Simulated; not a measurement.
# Run report: KSi2, single-point calculation

KSi2 (F-43m, 3 atoms in the cell), computed with DFT PBE, scalar-relativistic, plane waves, PAW, no spin polarisation.

The structure was made by a generator, so it may or may not be a known phase. Figures and captions count atoms from 1; the log counts them from 0 in places.

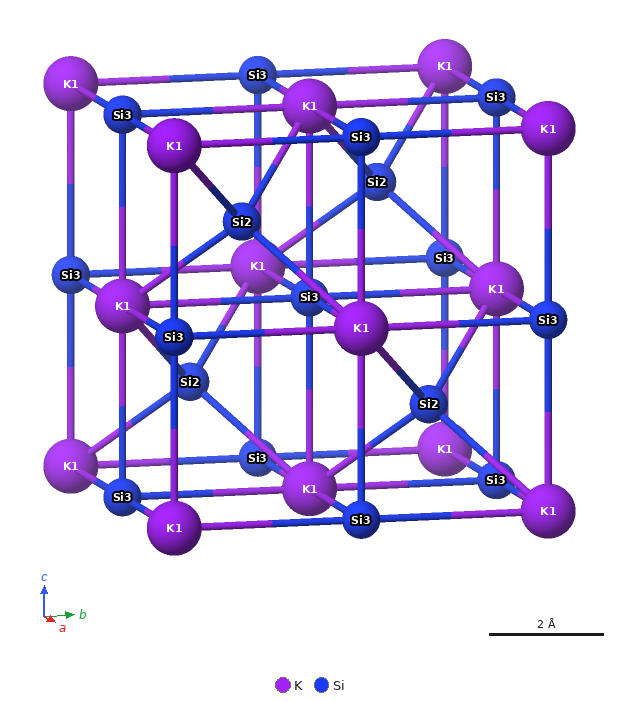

**Figure 1.** The structure (ball-and-stick view of the cell 4 times as large as that of the calculation, set on its symmetry axes, seen slightly off an axis; atoms are numbered from 1 in the order of the input). An atom can appear more than once, as a periodic image.

**The input**
```yaml
crystal:
  lattice:
    - [0.0, 3.41923958, 3.41923958]
    - [3.41923958, 0.0, 3.41923958]
    - [3.41923958, 3.41923958, 0.0]
  atoms:
    - { symbol: K, position: [0.0, 0.0, 0.0] }
    - { symbol: Si, position: [0.75, 0.75, 0.75] }
    - { symbol: Si, position: [0.5, 0.5, 0.5] }
basis:
  ecutwfc: 420
kpoints:
  mp_grid: { grid: [4, 4, 4] }
hamiltonian:
  xc: pbe
scf:
  occupations: { method: gaussian, width: 0.1 }
  lower_state_search: "off"
output:
  forces: true
  stress: true
  eigenvalues: true
```

Hardware: 1 thread of Intel Xeon @ 2.50GHz (Skylake/Cascade Lake), 12 GiB of memory available, shared host.

Launch command:
```bash
dft run input.yaml --threads 1 --pin off --max-ram 2560MiB --backend cpu --events-out ev --progress --plain --runs-dir out
```

**Output**
```
Engine: dft, x86_64-unknown-linux-gnu
Pseudopotentials: kind: paw
Pseudopotential: K, paw, valence charge 9, recommended cutoff 420 eV (normal), K.paw
Pseudopotential: Si, paw, valence charge 4, recommended cutoff 420 eV (normal), Si.paw
Functional definition: PBE
  parameter kappa = 0.804
  parameter beta = 0.06672455060314922
  exchange = pbe_x(kappa = kappa, mu = beta*pi^2/3)
  correlation = pbe_c(beta = beta)
Crystal: 3 atoms, lattice volume = 79.950 Å³
Basis set: ecut = 420 eV, 1471 PW (Γ), exchange–correlation on 72×72×72 points (8 copies of the dense FFT grid, shifted against one another)
Bands: 13, of which v1, the nominal top of the filled ones, is band 9 counted from 1 (8 counted from 0)
Symmetry: 24 space group operations
Space group: F-43m (ITA 216), of the structure as read, at distance tolerance 4.3e-5 Å
k-points: 8 of 64 (time reversal used)
Non-local potential: K, projectors of the file, l = 0: 3, l = 1: 2, l = 2: 2
Non-local potential: Si, projectors of the file, l = 0: 2, l = 1: 2, l = 2: 2
PAW form: soft (Blöchl's): semilocal exchange-correlation on the pseudo side does not see the compensation charge
PAW one-centre angular grid: K, 110 points (default); XC on 64 Gauss nodes
PAW one-centre angular grid: Si, 110 points (default); XC on 64 Gauss nodes
Initial density: superposition of atomic densities (neutral atoms: chi_scale 0, normalization atom), corrected by the library's trained network
Initial wavefunctions: pseudopotential atomic-orbital guess
Functional: x = pbe(κ = 0.804, μ = 0.2195149727645171), c = pbe(β = 0.06672455060314922)
SCF iter   1: F=—  HF=-2807.366314 eV  |F-HF|=—  |Δ(HF+E_count)|=         —  Δρ=2.56e-3  dr2=1.51e-2  ethr=1.77e-3  ⟨swp⟩=6.4  Hψ=680  notcnv=0
preconditioner: auto → none  [insulator: Δε(μ)=0.333 eV  Ē_g=10.733 eV  σ=0.100 eV  W_gap=0.65  n_scr=14 (ndim 8)  ℏωp=16.1 eV  f_vac=0.009  D(μ)=5.10/eV (n_scr^D=58)  ε∞_Penn≈3.2]
SCF iter   2: F=—  HF=-2807.364594 eV  |F-HF|=—  |Δ(HF+E_count)|=   1.72e-3  Δρ=1.12e-3  dr2=2.59e-3  ethr=8.86e-5  ⟨swp⟩=1.6  Hψ=184  notcnv=0
SCF iter   3: F=—  HF=-2807.364973 eV  |F-HF|=—  |Δ(HF+E_count)|=   3.79e-4  Δρ=1.46e-4  dr2=1.92e-5  ethr=1.52e-5  ⟨swp⟩=2.1  Hψ=127  notcnv=0
SCF iter   4: F=—  HF=-2807.365013 eV  |F-HF|=—  |Δ(HF+E_count)|=   4.03e-5  Δρ=4.75e-5  dr2=1.77e-6  ethr=1.13e-7  ⟨swp⟩=2.0  Hψ=167  notcnv=0
iter 5 did not close the SCF: its close was put off for the readings that it lacked (scf_convergence_deferred on its scf_iter line)
SCF iter   5: F=-2807.365014 eV  HF=-2807.365014 eV  |F-HF|=9.49e-8  |Δ(HF+E_count)|=   1.08e-6  Δρ=8.91e-6  dr2=7.46e-8  ethr=1.04e-8  ⟨swp⟩=2.1  Hψ=172  notcnv=0
SCF iter   6: F=-2807.365014 eV  HF=-2807.365014 eV  |F-HF|=1.24e-9  |Δ(HF+E_count)|=   1.19e-7  Δρ=1.18e-6  dr2=8.48e-10  ethr=4.39e-10  ⟨swp⟩=3.5  Hψ=458  notcnv=0
SCF 1 converged in 6 iterations: F = -2807.365014 eV  dr2 = 8.48e-10
  greatest PAW one-centre occupation: 0.988 electrons in one spin orbital (limit 2), on the K atom at site 0 (counted from 0), in its partial waves of l = 0
SCF converged after 6 iterations
Free energy (F): -2807.365014 eV
Harris-Foulkes:  -2807.365014 eV  (|F-HF|=1.24e-9)
Internal energy: -2807.338975 eV  (E = F + TS)
E sigma→0 (E₀):  -2807.351994 eV
Entropy (-TS):   -0.026040 eV (-8.680 meV/atom)
Fermi energy:    5.275886 eV
--- Per-component energies (eV) ---
  E_band       = -94.630697
  E_kinetic    = 328.044624
  E_local      = -670.441822  (includes V_loc(G=0)·N_el)
  E_nonlocal   = 64.311391
  E_hartree    = 235.209621
  E_xc         = -242.655301
  E_vxc        = -254.416705  (∫ρ·V_xc dr)
  E_paw        = -1805.927503  (= ΣΔE_a)
  E_vpaw       = -32.547469  (= ΣTr[D̂ρ^β])
  E_aug_tail   = 0.000012  (compensation charges beyond the density's cutoff)
  E_ewald      = -715.879996
  E_smearing   = -0.026040  (= −TS)
  E_closure    = -0.000000  (closes the sum)
  Σ components = -2807.365014   (vs F -2807.365014, Δ=0.00e0)
--- Forces (eV/Å), atoms counted from 1 ---
  atom   1  K     -0.00000000     0.00000000     0.00000000
  atom   2  Si     0.00000000    -0.00000000     0.00000000
  atom   3  Si    -0.00000000     0.00000000     0.00000000
  max |Σ_I F_I| component: 1.30e-16 eV/Å
--- Stress (GPa, compression-positive) ---
       -2.174152       0.000000      -0.000000
        0.000000      -2.174152       0.000000
       -0.000000       0.000000      -2.174152
  P = ⅓ Tr σ = -2.1742 GPa (-21.742 kbar)
--- Band table (eV; the first three rows and the last of 8) ---
  k-point 0: bands = ["-25.2244", "-8.8106", "-8.8106", "-8.8106", "-4.2323", "1.8452", "3.9322", "3.9322", "3.9322", "5.9093", "5.9093", "5.9093", "8.9908"]
  k-point 1: bands = ["-25.2219", "-8.9048", "-8.8180", "-8.8180", "-3.7000", "0.2918", "3.5502", "3.5502", "4.1732", "6.4085", "6.4085", "7.2710", "9.7905"]
  k-point 2: bands = ["-25.2194", "-8.9903", "-8.8252", "-8.8252", "-2.8663", "-1.0611", "3.2548", "3.2548", "3.9839", "6.9645", "6.9645", "9.1496", "10.4336"]
  k-point 7: bands = ["-25.2178", "-8.9451", "-8.8793", "-8.8637", "-1.9951", "-1.9587", "2.3810", "2.6989", "6.5424", "6.6575", "6.8287", "8.0105", "10.9917"]
```

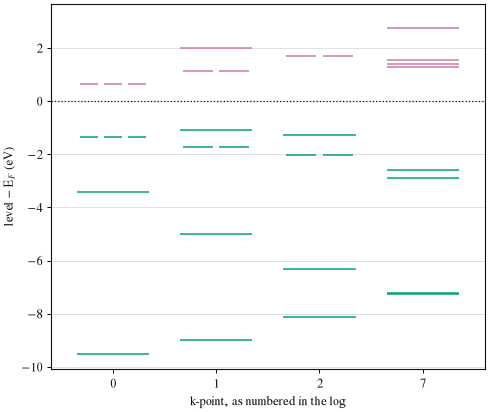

**Figure 2.** Kohn–Sham levels near the Fermi level (dotted) at the few k-points that the log prints; levels within 0.02 eV of each other stand side by side. The system is metallic on the full mesh.

**Summary**

| quantity | value |
| --- | --- |
| outcome | converged |
| space group (tolerance 0.01 Å) | F-43m (216) |
| electrons treated | 17 |
| free energy | −2807.3650 eV |
| Fermi energy | 5.276 eV |
| gap on the k-point mesh | none (metallic) |
| pressure | −2.17 GPa |
| largest force (length of the vector) | under 0.001 eV/Å |
| wall time | 1.2 s |
| peak memory | 0.34 GiB |
